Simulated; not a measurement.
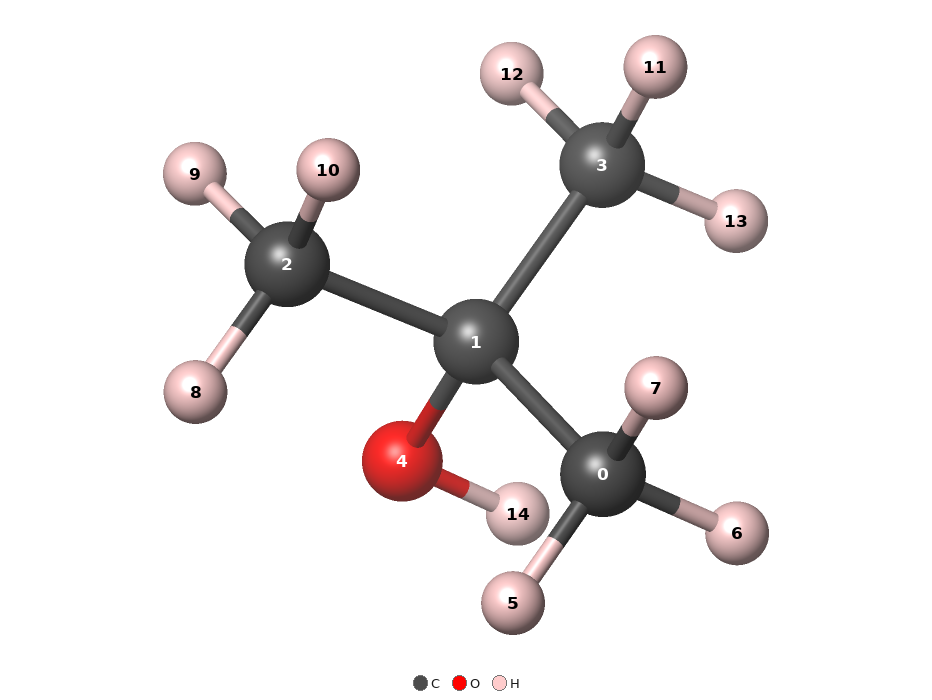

The picture shows the input geometry. Atoms are numbered from 0, in the order of the input.

Input:

```yaml
crystal:
  periodic: [false, false, false]
  atoms:
    - {symbol: C, position_ang: [-1.254383, 0.485464, 0.515845]}
    - {symbol: C, position_ang: [0.134154, 0.198266, -0.039333]}
    - {symbol: C, position_ang: [1.035779, -0.375183, 1.037960]}
    - {symbol: C, position_ang: [0.052221, -0.744503, -1.232352]}
    - {symbol: O, position_ang: [0.755618, 1.419980, -0.434421]}
    - {symbol: H, position_ang: [-1.189118, 1.187557, 1.349414]}
    - {symbol: H, position_ang: [-1.895675, 0.925359, -0.254466]}
    - {symbol: H, position_ang: [-1.737848, -0.429150, 0.867774]}
    - {symbol: H, position_ang: [1.114268, 0.322190, 1.874217]}
    - {symbol: H, position_ang: [2.037635, -0.545887, 0.639256]}
    - {symbol: H, position_ang: [0.641009, -1.323089, 1.409051]}
    - {symbol: H, position_ang: [-0.380750, -1.706825, -0.948469]}
    - {symbol: H, position_ang: [1.048330, -0.918840, -1.643932]}
    - {symbol: H, position_ang: [-0.575295, -0.317094, -2.020813]}
    - {symbol: H, position_ang: [0.214055, 1.821755, -1.119722]}
basis:
  gaussian: {orbitals: def2-SVP}
hamiltonian: {xc: {name: revPBE}}
md: {timestep: 0.5 fs, n_steps: 50, ensemble: nve, temperature: 500, initial_velocities: maxwell_boltzmann, seed: 763}
```

It was started with:

```sh
dft run in.yaml --threads 4 --pin off --events-out ev --progress --plain --max-ram 10444MiB
```

Output (its end):

```
mean field -6351.18247473 eV, -233.4016509602 hartree, gradient 2.1e-5 eV, S^2 0.000000; 1 other end points of the search recorded, 0 dependent functions left out
the calculation of the forces begins
reference -6351.18251622 eV, -233.4016524851 hartree; 21, 21 occupied and 99, 99 virtual orbitals, 1355 factors
md step    50: t =    25.00 fs  T =   199.0 K  F+E_penalty+E_count = -6351.18247473 eV  E_kin = 0.334427 eV  conserved = -6350.84804749 eV  (28 SCF iters)
Total energy: -6351.18251622 eV, -233.4016524851 hartree
Atom 0 at    -1.309541     0.533817     0.476858 Å, force     0.972760    -0.849586    -0.994470 eV/Å
Atom 1 at     0.159282     0.206982    -0.058937 Å, force    -0.548570     0.557038     0.395074 eV/Å
Atom 2 at     1.109321    -0.399790     1.066304 Å, force    -0.263058     0.377409    -1.370008 eV/Å
Atom 3 at    -0.005586    -0.820372    -1.274755 Å, force     4.038003    -1.326263     2.709297 eV/Å
Atom 4 at     0.766594     1.481647    -0.380163 Å, force     0.904113    -0.950187     0.279448 eV/Å
Atom 5 at    -1.383900     1.058353     1.425578 Å, force     0.319105     0.491617     0.542326 eV/Å
Atom 6 at    -1.953780     1.042136    -0.283672 Å, force     0.401429    -0.017495     0.086100 eV/Å
Atom 7 at    -1.719659    -0.454527     0.611185 Å, force    -0.964285    -0.865444     0.375500 eV/Å
Atom 8 at     1.310667     0.372615     1.805875 Å, force     0.205770     0.591213     0.331884 eV/Å
Atom 9 at     2.089346    -0.761149     0.649873 Å, force    -0.481741     0.262743     0.026438 eV/Å
Atom 10 at     0.650572    -1.219887     1.610448 Å, force    -0.453751    -0.696730     0.163808 eV/Å
Atom 11 at    -0.177969    -1.850546    -0.768462 Å, force     0.079259     1.136097    -0.925814 eV/Å
Atom 12 at     0.986189    -0.898565    -1.884239 Å, force    -1.210353     0.108062     0.912123 eV/Å
Atom 13 at    -0.760204    -0.614471    -1.946630 Å, force    -2.403416     0.768491    -1.794901 eV/Å
Atom 14 at     0.231476     1.880459    -1.063157 Å, force    -0.595266     0.413034    -0.736805 eV/Å
Dipole moment:    -0.245174    -0.108709    -0.124280 e Å
```

Self-consistency was reached.

Timing: the run behind this (15 atoms in its input) needed 66 s of wall time on 4 threads of Arm Neoverse V1. The host was shared, and the program was a development build.
